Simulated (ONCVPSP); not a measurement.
Pseudopotential generation, with input and output: Hg

System: mercury (Hg, Z = 80), core [Xe] 4f14 5d10, reference valence 6s2, valence charge 2.
Method: ONCV potential, PBE, scalar-relativistic, made with ONCVPSP 4.0.1.

**Input file**
```
# ATOM AND REFERENCE CONFIGURATION
# atsym  z   nc   nv     iexc    psfile
  Hg 80.00   13    1        4      upf
#
#   n    l    f
    1    0    2.00
    2    0    2.00
    2    1    6.00
    3    0    2.00
    3    1    6.00
    3    2   10.00
    4    0    2.00
    4    1    6.00
    4    2   10.00
    4    3   14.00
    5    0    2.00
    5    1    6.00
    5    2   10.00
    6    0    2.00
#
# PSEUDOPOTENTIAL AND OPTIMIZATION
# lmax
    2
#
#   l,   rc,      ep,       ncon, nbas, qcut
    0    1.75    0.00    4    7    4.80
    1    1.55    0.14    5    9    6.20
    2    1.50    0.11    4    7    6.10
#
# LOCAL POTENTIAL
# lloc, lpopt,  rc(5),   dvloc0
    4    2    1.20    0.00
#
# VANDERBILT-KLEINMAN-BYLANDER PROJECTORs
# l, nproj, debl
    0    3    0.60
    1    1    0.60
    2    2    2.90
#
# MODEL CORE CHARGE
# icmod, fcfact, rcfact
    1    0.45    0.00
#
# LOG DERIVATIVE ANALYSIS
# epsh1, epsh2, depsh
   -2.00    5.00    0.02
#
# OUTPUT GRID
# rlmax, drl
    6.00    0.01
#
# TEST CONFIGURATIONS
# ncnf
    4
# nvcnf
#   n    l    f
    1
    6    0    1.00
#
    1
    6    0    1.50
#
    2
    6    0    1.00
    6    1    1.00
#
    2
    6    0    0.00
    6    1    2.00
#
```

Hardware: 1 CPU thread, shared host.

Command:
```bash
oncvpsp.x < Hg.dat > Hg.out
```

**Log (extracts)**
```
ONCVPSP  (Optimized Norm-Conservinng Vanderbilt PSeudopotential)
scalar-relativistic version 4.0.1

#   n    l    f        energy (Ha)
    1    0    2.00    -3.0571099E+03
    2    0    2.00    -5.4180786E+02
    2    1    6.00    -4.6712143E+02
    3    0    2.00    -1.2857234E+02
    3    1    6.00    -1.0699901E+02
    3    2   10.00    -8.4329248E+01
    4    0    2.00    -2.8269624E+01
    4    1    6.00    -2.1198520E+01
    4    2   10.00    -1.2816109E+01
    4    3   14.00    -3.5237947E+00
    5    0    2.00    -4.3431259E+00
    5    1    6.00    -2.4444131E+00
    5    2   10.00    -3.6236400E-01
    6    0    2.00    -2.5051602E-01

Reference configufation results
  iterations    27
  all-electron total energy (Ha)   -1.96227115D+04

Begin loop to  construct optimized pseudo wave functions
and semi-local pseudopoentials for all angular momenta

   Wellstate for l =  0  n =  7
     eigenvalue =   0.3495
     asymptotic potential =   0.8495
     half-point radius =  6.0253

   Wellstate for l =  0  n =  8
     eigenvalue =   0.9495
     asymptotic potential =   1.4495
     half-point radius =  6.2332

Calculating optimized projector #   1

 for l=   0

    Fraction of norm inside rc  0.147675
    Optimizing pswf for qcut=   4.80 a_B^-1,  ecut=  11.53 Ha

optimize: ERROR ps0norm > uunorm, code will stop
```

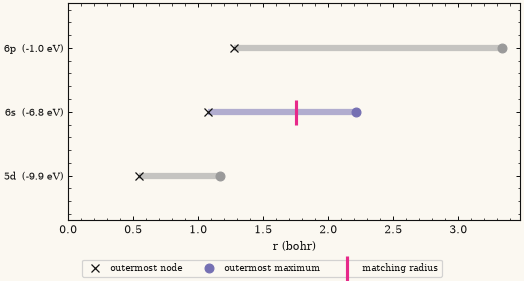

Fig. 1: Outer shells of the all-electron reference atom: each bar runs from the outermost node (or the nucleus) to the outermost maximum of u(r); the tick is the radius chosen for the pseudo-wave. Shells without a tick have no pseudo-wave of their own. Levels, nodes and maxima are from ld1.x, scalar-relativistic.

- Radii against the shells: 6s: 1.75 bohr, between node and maximum.

**What the run reported**

| quantity | value |
| --- | --- |
| outcome | ended with an error |

**Diagnosis**

The generator stopped with the message “optimize: ERROR ps0norm > uunorm, code will stop”. In words: the continuity conditions at rc already need more norm inside rc than the all-electron wave has, so norm conservation cannot be met. It was at work on the s channel when it stopped.

Cost: the ONCVPSP run behind this lasted 0.25 s of wall time on one thread (processor not recorded).
